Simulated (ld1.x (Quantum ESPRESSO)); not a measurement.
# Nd: generating and testing a PAW potential

Do these settings give a usable potential? It is generated, then checked for transferability, scattering, ghosts and hardness.

Program: ld1.x (Quantum ESPRESSO) 7.5. Reference atom: PBEsol, scalar-relativistic, spherical and spin-unpolarised. All values are calculated.

**1. The design**

Typed settings, in words:

```
element                 : neodymium (Nd, Z = 60)
type                    : PAW
frozen core             : [Kr] 4d10
valence charge          : 14
reference configuration : 4f3 5s2 5p6 5d1 6s2 6p0
partial waves           : 5s (bound): rcut 1.85, rcutus 2.25 bohr; 6s (bound): rcut 1.85, rcutus 2.25 bohr; 5p (bound): rcut 2.20, rcutus 2.40 bohr; 6p (bound, empty): rcut 2.20, rcutus 2.40 bohr; 5d (bound): rcut 3.40, rcutus 3.90 bohr; 5d channel at 4.05 Ry: rcut 3.40, rcutus 3.90 bohr; 4f (bound): rcut 1.00, rcutus 1.30 bohr; 4f channel at -0.15 Ry: rcut 1.00, rcutus 1.30 bohr
local potential         : all-electron potential smoothed inside 3.50 bohr (lloc = -1)
core correction         : Bessel-smoothed model core inside 1.36 bohr
augmentation charge     : PSQ, inside the norm-conserving radii
```

The nodes and maxima of the atom's own shells, from an earlier all-electron run, set the scale for the radii.

All-electron outer shells of the reference configuration (PBEsol, scalar-relativistic, ld1.x):

```tsv
shell	level (eV)	outermost node (bohr)	outermost maximum (bohr)
4p	-232.46	0.32	0.59
4d	-123.03	0.29	0.62
5s	-43.72	0.72	1.31
5p	-24.68	0.77	1.46
4f	-6.94	–	0.65
6s	-3.89	1.74	3.60
5d	-2.94	0.87	2.08
6p	-1.33	2.07	4.74
```

**2. Generation**

Nd.in

```
 &input
   title='Nd', zed=60., rel=1, dft='PBESOL', iswitch=3,
   config='[Xe] 4f3 5d1 6s2 6p0',
   nld=4, rlderiv=4.25, eminld=-5.0, emaxld=5.0, deld=0.02
 /
 &inputp
   pseudotype=3, lpaw=.true., tm=.true., lloc=-1, rcloc=3.50,
   nlcc=.true., new_core_ps=.true., rcore=1.36,
   which_augfun='PSQ', rmatch_augfun_nc=.true.,
   file_pseudopw='Nd.UPF', file_wfcaegen='ae.wfc', file_wfcncgen='nc.wfc', file_beta='beta', file_chi='chi', file_wfcusgen='us.wfc'
 /
8
5S  1  0   2.00   0.00  1.85  2.25  0.0
6S  2  0   2.00   0.00  1.85  2.25  0.0
5P  2  1   6.00   0.00  2.20  2.40  0.0
6P  3  1   0.00   0.00  2.20  2.40  0.0
5D  3  2   1.00   0.00  3.40  3.90  0.0
5D  3  2   0.00   4.05  3.40  3.90  0.0
4F  4  3   3.00   0.00  1.00  1.30  0.0
4F  4  3   0.00  -0.15  1.00  1.30  0.0
 &test
   configts(1)='4f3 5s2 5p6 5d1 6s2 6p0'
 /
```

Command:

```console
$ ld1.x < Nd.in > Nd.out
```

The output, Nd.out (without the banner and most projector matrices):

```text
     Program LD1 v.7.5
     --------------------------- All-electron run ----------------------------

     Nd
     scalar relativistic calculation

     atomic number is 60.00
     dft =PBESOL   lsd =0 sic =0 latt =0  beta=0.20 tr2=1.0E-14
     Exchange-correlation= PBESOL
                           (   1   4  10   8   0   0   0)
     mesh =1257 r(mesh) = 100.04854 a.u. xmin = -7.00 dx = 0.01250
     1 Ry =  13.60569312 eV, c = 137.03599908

     n l     nl                  e(Ry)          e(Ha)          e(eV)
     1 0     1S 1( 2.00)     -3189.1466     -1594.5733    -43390.5496
     2 0     2S 1( 2.00)      -516.2535      -258.1267     -7023.9865
     2 1     2P 1( 6.00)      -461.5952      -230.7976     -6280.3232
     3 0     3S 1( 2.00)      -112.4279       -56.2140     -1529.6597
     3 1     3P 1( 6.00)       -95.1936       -47.5968     -1295.1752
     4 0     4S 1( 2.00)       -22.7424       -11.3712      -309.4258
     4 1     4P 1( 6.00)       -17.0856        -8.5428      -232.4610
     3 2     3D 1(10.00)       -71.2705       -35.6353      -969.6850
     5 0     5S 1( 2.00)        -3.2136        -1.6068       -43.7238
     5 1     5P 1( 6.00)        -1.8137        -0.9069       -24.6769
     4 2     4D 1(10.00)        -9.0424        -4.5212      -123.0282
     4 3     4F 1( 3.00)        -0.5103        -0.2552        -6.9431
     5 2     5D 1( 1.00)        -0.2162        -0.1081        -2.9416
     6 0     6S 1( 2.00)        -0.2862        -0.1431        -3.8938
     6 1     6P 1( 0.00)        -0.0975        -0.0487        -1.3263

     final scf error:  4.1E-15 reached in  34 iterations

     Etot =  -19240.804047 Ry,   -9620.402024 Ha, -261784.475306 eV

     Ekin =   20478.181683 Ry,   10239.090842 Ha,  278619.855696 eV
     Encl =  -46713.953908 Ry,  -23356.976954 Ha, -635575.721434 eV
     Eh   =    7431.496892 Ry,    3715.748446 Ha,  101110.666163 eV
     Exc  =    -436.528715 Ry,    -218.264357 Ha,   -5939.275732 eV

     normalization and overlap integrals

     s(1S/1S) =  1.000000  <r> =   0.0236  <r2> =    0.0008  r(max) =   0.0151
     s(2S/2S) =  1.000000  <r> =   0.1010  <r2> =    0.0120  r(max) =   0.0857
     s(2P/2P) =  1.000000  <r> =   0.0888  <r2> =    0.0096  r(max) =   0.0693
     s(3S/3S) =  1.000000  <r> =   0.2665  <r2> =    0.0811  r(max) =   0.2449
     s(3P/3P) =  1.000000  <r> =   0.2646  <r2> =    0.0811  r(max) =   0.2389
     s(4S/4S) =  1.000000  <r> =   0.6065  <r2> =    0.4150  r(max) =   0.5659
     s(4P/4P) =  1.000000  <r> =   0.6418  <r2> =    0.4683  r(max) =   0.5875
     s(3D/3D) =  1.000000  <r> =   0.2418  <r2> =    0.0689  r(max) =   0.1956
     s(5S/5S) =  1.000000  <r> =   1.4474  <r2> =    2.3547  r(max) =   1.3076
     s(5P/5P) =  1.000000  <r> =   1.6838  <r2> =    3.2175  r(max) =   1.4632
     s(4D/4D) =  1.000000  <r> =   0.7034  <r2> =    0.5738  r(max) =   0.6176
     s(4F/4F) =  1.000000  <r> =   0.9998  <r2> =    1.3206  r(max) =   0.6493
     s(5D/5D) =  1.000000  <r> =   2.8874  <r2> =   10.1564  r(max) =   2.0764
     s(6S/6S) =  1.000000  <r> =   4.1946  <r2> =   19.9304  r(max) =   3.5990
     s(6P/6P) =  1.000000  <r> =   5.7471  <r2> =   37.9900  r(max) =   4.7382

     ------------------------ End of All-electron run ------------------------

     --------------------- Generating PAW atomic setup --------------------

      Generating local potential from pseudized AE potential:
      Matching radius rcloc =   3.5000

      Local pseudo, rcloc= 3.510 Estimated cut-off energy=     1.96 Ry

      Computing core charge for nlcc:

       r > 1.37 : true rho core
      Core charge pseudized with two Bessel functions
      Integrated core pseudo-charge :   8.63
      Wfc-us  5S rcutus= 2.238  Estimated cut-off energy=    10.94 Ry
      Wfc-us  6S rcutus= 2.238  Estimated cut-off energy=    21.80 Ry
      Wfc-us  5P rcutus= 2.412  Estimated cut-off energy=    14.45 Ry
      Wfc-us  6P rcutus= 2.412  Estimated cut-off energy=    25.70 Ry
      Wfc-us  5D rcutus= 3.879  Estimated cut-off energy=     7.76 Ry
      Wfc-us  5D rcutus= 3.879  Estimated cut-off energy=    13.63 Ry
      Wfc-us  4F rcutus= 1.291  Estimated cut-off energy=    94.55 Ry
      Wfc-us  4F rcutus= 1.291  Estimated cut-off energy=    97.17 Ry

     Required augmentation: PSQ   radius:    3.900000

     Q pseudized with Bessel functions
     Expected ecutrho=     594.5080 due to l1=  2   l2=  3

     Estimated PAW energy = -529.739897 Ryd

     The PAW screened D coefficients
    -1.28445    -0.14849     0.00000     0.00000     0.00000     0.00000
     0.00000     0.00000
    -0.14849    -0.15792     0.00000     0.00000     0.00000     0.00000
     0.00000     0.00000
     0.00000     0.00000    -1.86784    -0.43651     0.00000     0.00000
     0.00000     0.00000
     0.00000     0.00000    -0.43651    -0.19987     0.00000     0.00000
     0.00000     0.00000
     0.00000     0.00000     0.00000     0.00000    -0.30968     0.10948
     0.00000     0.00000
     0.00000     0.00000     0.00000     0.00000     0.10948     0.51581
     0.00000     0.00000
     0.00000     0.00000     0.00000     0.00000     0.00000     0.00000
    -7.32603    -3.96617
     0.00000     0.00000     0.00000     0.00000     0.00000     0.00000
    -3.96617    -2.19695

     The PAW descreened D coefficients (US)
    -3.15288    -1.03446     0.00000     0.00000     0.00000     0.00000
     0.00000     0.00000
    -1.03446    -0.63476     0.00000     0.00000     0.00000     0.00000
     0.00000     0.00000
     0.00000     0.00000    -1.92492    -0.86651     0.00000     0.00000
     0.00000     0.00000
     0.00000     0.00000    -0.86651    -0.34923     0.00000     0.00000
     0.00000     0.00000
     0.00000     0.00000     0.00000     0.00000     0.29397     0.62741
     0.00000     0.00000
     0.00000     0.00000     0.00000     0.00000     0.62741    -1.23657
     0.00000     0.00000
     0.00000     0.00000     0.00000     0.00000     0.00000     0.00000
    -5.71061    -3.01155
     0.00000     0.00000     0.00000     0.00000     0.00000     0.00000
    -3.01155    -1.63300

     ------------------- End of pseudopotential generation -------------------

     [... the all-electron block is printed once more ...]


     Computing logarithmic derivative in   4.26066
     Computing logarithmic derivative in   4.26066
     Computing the partial wave expansion
     R is outside the sphere for l=    0 j= 0.00
     R is outside the sphere for l=    0 j= 0.00
     R is outside the sphere for l=    1 j= 0.00
     R is outside the sphere for l=    1 j= 0.00
     R is outside the sphere for l=    2 j= 0.00
     R is outside the sphere for l=    2 j= 0.00
     R is outside the sphere for l=    3 j= 0.00
     R is outside the sphere for l=    3 j= 0.00

     ---------------------- Testing the pseudopotential ----------------------

     Nd
     scalar relativistic calculation

     atomic number is 60.00   valence charge is 14.00
     dft = SLA  PW   PSX  PSC   lsd =0 sic =0 latt =0  beta=0.20 tr2=1.0E-14
     mesh =1257 r(mesh) = 100.04854 xmin = -7.00 dx = 0.01250

     n l     nl             e AE (Ry)        e PS (Ry)    De AE-PS (Ry)
     4 3     4F   1( 3.00)       -0.51031       -0.51026       -0.00005
     1 0     5S   1( 2.00)       -3.21364       -3.21361       -0.00003
     2 1     5P   1( 6.00)       -1.81372       -1.81370       -0.00002
     3 2     5D   1( 1.00)       -0.21620       -0.21619       -0.00001
     2 0     6S   1( 2.00)       -0.28619       -0.28619       -0.00000
     3 1     6P   1( 0.00)       -0.09748       -0.09748       -0.00000

     eps = 6.3E-15  iter = 16

     Etot =  -19240.804047 Ry,   -9620.402024 Ha, -261784.475306 eV
     Etotps =  -529.739897 Ry,    -264.869949 Ha,   -7207.478480 eV

     Ekin =     215.082313 Ry,     107.541156 Ha,    2926.343940 eV
     Encl =    -406.312337 Ry,    -203.156169 Ha,   -5528.160971 eV
     Ehrt =      98.018930 Ry,      49.009465 Ha,    1333.615483 eV
     Ecxc =    -436.528803 Ry,    -218.264401 Ha,   -5939.276931 eV
     (Ecc =     -16.102896 Ry,      -8.051448 Ha,    -219.091068 eV)

     ---------------------- End of pseudopotential test ----------------------
```

Run time: 1.8 s. Hardware: 1 thread of Neoverse-V1, shared host. This counts the later configuration tests of the new file too.

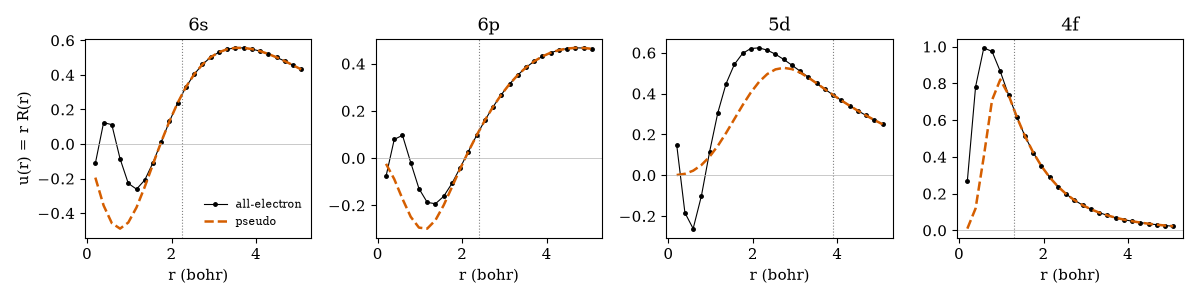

Bound waves of the atom and their pseudo partners (6s, 6p, 5d, 4f), with the matching radii dotted. The curves join 26 sampled radii, too few to resolve the innermost nodes.

**3. Configuration tests**

Nd.test.in

```
 &input
   title='Nd', zed=60., rel=1, dft='PBESOL', iswitch=2,
   config='[Xe] 4f3 5d1 6s2 6p0'
 /
 &test
   file_pseudo='Nd.UPF', nconf=8,
   configts(1)='4f3 5s2 5p6 5d1 6s2 6p0',
   configts(2)='4f4 5s2 5p6 5d0 6s2 6p0',
   configts(3)='4f4 5s2 5p6 5d0 6s1 6p0',
   configts(4)='4f4 5s2 5p6 5d0 6s0 6p0',
   configts(5)='4f4 5s2 5p6 5d0 6s1 6p1',
   configts(6)='4f4 5s2 5p6 5d1 6s1 6p0',
   configts(7)='4f4 5s2 5p6 5d0 6s0 6p2',
   configts(8)='4f3 5s2 5p6 5d0 6s0 6p0'
 /
```

Command:

```console
$ ld1.x < Nd.test.in > Nd.test.out
```

Nd.test.out, the pseudopotential blocks:

```text
     ---------------------- Testing the pseudopotential ----------------------

     Nd
     scalar relativistic calculation

     atomic number is 60.00   valence charge is 14.00
     dft =SLA  PW   PSX  PSC   lsd =0 sic =0 latt =0  beta=0.20 tr2=1.0E-14
     mesh =1257 r(mesh) = 100.04854 xmin = -7.00 dx = 0.01250

     n l     nl             e AE (Ry)        e PS (Ry)    De AE-PS (Ry)
     4 3     4F   1( 3.00)       -0.51031       -0.51026       -0.00005
     1 0     5S   1( 2.00)       -3.21364       -3.21361       -0.00003
     2 1     5P   1( 6.00)       -1.81372       -1.81370       -0.00002
     3 2     5D   1( 1.00)       -0.21620       -0.21619       -0.00001
     2 0     6S   1( 2.00)       -0.28619       -0.28619       -0.00000
     3 1     6P   1( 0.00)       -0.09748       -0.09748       -0.00000

     eps = 3.2E-15  iter = 27

     Etot =  -19240.804047 Ry,   -9620.402024 Ha, -261784.475306 eV
     Etotps =  -529.739897 Ry,    -264.869948 Ha,   -7207.478471 eV

     Ekin =     215.082313 Ry,     107.541156 Ha,    2926.343946 eV
     Encl =    -406.312337 Ry,    -203.156169 Ha,   -5528.160970 eV
     Ehrt =      98.018930 Ry,      49.009465 Ha,    1333.615483 eV
     Ecxc =    -436.528803 Ry,    -218.264401 Ha,   -5939.276931 eV
     (Ecc =     -16.102896 Ry,      -8.051448 Ha,    -219.091068 eV)

     ---------------------- End of pseudopotential test ----------------------
```

7 tests gave no usable energy difference (4f4 5s2 5p6 5d0 6s2 6p0; 4f4 5s2 5p6 5d0 6s1 6p0; 4f4 5s2 5p6 5d0 6s0 6p0; 4f4 5s2 5p6 5d0 6s1 6p1; others); the test run stopped with "negative rho".

**4. Does it scatter like the atom?**

Taken from the files of the generation run. The phase is arctan(r·u′/u) with u = r·R, unwrapped, with energies in Ry. A pole is an energy at which the radial function vanishes at the test radius. The pseudo phase is shifted by a multiple of π to meet the all-electron one at the reference energy. Levels narrower than the energy grid can be missing from the poles. The last column is the largest difference on the grid between −1 and +1 Ry.

| channel | radius (bohr) | reference (Ry) | poles AE | poles PS | window around the reference with phases within 0.05 rad (Ry) | largest difference near zero (rad) |
| --- | --- | --- | --- | --- | --- | --- |
| s | 4.26 | -0.29 | -3.21, 0.38, 3.73 | -3.21, 0.38, 3.63 | below 1.7 | 0.001 |
| p | 4.26 | -0.10 | -1.80, 1.02, 4.57 | -1.80, 1.02, 4.66 | below 2.4 | 0.001 |
| d | 4.26 | -0.22 | -0.05, 2.26 | -0.03, 2.73 | -0.3 to 0.1 | 1.470 |
| f | 4.26 | -0.51 | -0.51, 1.55, 4.20 | -0.51, 1.58, 4.68 | below 2.2 | 0.010 |

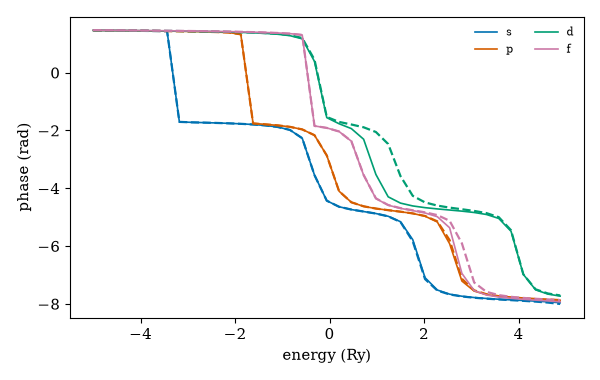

All-electron (solid) and pseudo (dashed) phases against energy.

**5. Plane-wave convergence, by spherical Bessel functions**

This step uses the generator's waves and projectors in a separate script. Basis: spherical Bessel functions vanishing at 20 bohr, q² up to the cutoff; potential fixed at the reference.

All-electron valence levels (Ry): 5s -3.2136, 6s -0.2862, 5p -1.8137, 6p -0.0975, 5d -0.2162, 4f -0.5103. The lowest levels of each channel (Ry) by cutoff; the last column sums, over occupied levels, occupation times the distance from the level at 400 Ry. A positive value at high cutoff is not a bound level.

```csv
cutoff (Ry),s #1,s #2,p #1,p #2,d #1,f #1,Σ f·Δε (mRy)
8,-3.2030,-0.2721,-1.7799,-0.0829,-0.2161,0.0945,2067.1
12,-3.2133,-0.2831,-1.8112,-0.0907,-0.2162,0.0945,1836.8
21,-3.2136,-0.2862,-1.8135,-0.0973,-0.2162,0.0945,1815.9
30,-3.2136,-0.2862,-1.8137,-0.0974,-0.2162,0.0944,1814.5
45,-3.2136,-0.2862,-1.8137,-0.0974,-0.2162,-0.1343,1128.2
55,-3.2136,-0.2862,-1.8137,-0.0974,-0.2162,-0.3745,407.4
80,-3.2136,-0.2862,-1.8137,-0.0974,-0.2162,-0.5078,7.8
100,-3.2136,-0.2862,-1.8137,-0.0974,-0.2162,-0.5088,4.8
140,-3.2136,-0.2862,-1.8137,-0.0974,-0.2162,-0.5101,0.6
180,-3.2136,-0.2862,-1.8137,-0.0974,-0.2162,-0.5102,0.3
400,-3.2136,-0.2862,-1.8137,-0.0974,-0.2162,-0.5103,0.0
```

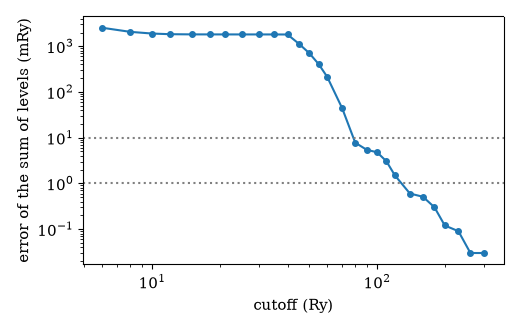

Occupation-weighted error of the valence levels against the cutoff; the dotted lines mark 10 and 1 mRy.

The sum stays within 10 mRy from 80 Ry and within 1 mRy from 140 Ry. The sum leaves out empty levels, which can need more. Ghost test: no level below the all-electron spectrum of its channel (s, p, d, f tested).

**6. What came out**

| quantity | value |
| --- | --- |
| cutoffs for 10 and 1 mRy, occupied levels | 80 Ry and 140 Ry |
| bound ghosts | none found |
| configuration tests | no usable energy difference |
| largest phase difference near zero energy, channels read | 1.470 rad |
| lowest eigenvalue of the overlap (Bessel basis) | 0.177 (p) |
| density cutoff estimated by the generator | 595 Ry |

What this shows: The test run broke off, so later configurations gave nothing; no test gave an energy difference. By its cutoff, 80 Ry for the looser tolerance, it is hard. The slowest occupied level is 4f: taken alone it needs 120 Ry to come within 1 mRy, against 18 Ry for 6s. It is free of bound ghosts as far as tested. Of the channels read, d scatters worst near zero energy, by up to 1.47 rad. All of this concerns the isolated atom, not yet a solid.
